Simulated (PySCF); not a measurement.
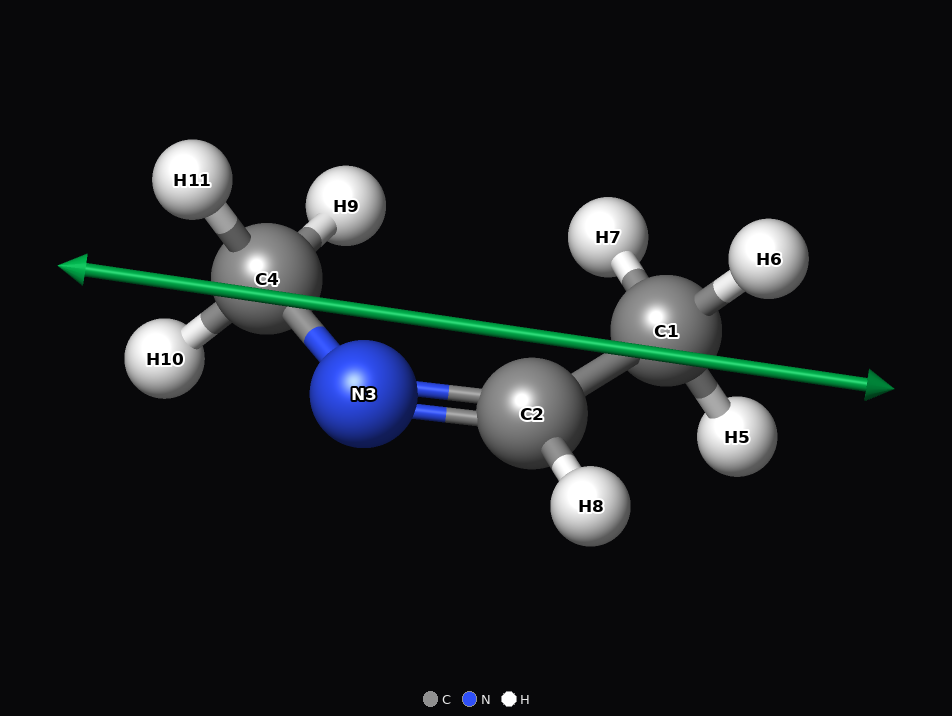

The double arrow shows the direction of the transition dipole to excited singlet state 3 (its length means nothing). Computed geometry: PBE0-D3(BJ)/def2-SVP optimisation. No frequency run is at hand to confirm it as a minimum. Properties computed with TDDFT CAM-B3LYP/def2-SVPD, vertical, IEF-PCM dichloromethane (non-equilibrium linear response), core orbitals frozen in the response (PySCF 2.14.0).

Question. How is the transition polarised?

Answer. Nearly parallel to the C2–N3 bond.

Question. Where does the transition lie, and how strong is it?

Answer. 7.77 eV (160 nm), oscillator strength 0.42, mainly HOMO−1 → LUMO (weight 0.80); transition dipole 3.76 D.

The TDDFT CAM-B3LYP/def2-SVPD run behind this (11 atoms in its input) took 9.7 s on one thread (processor not recorded).
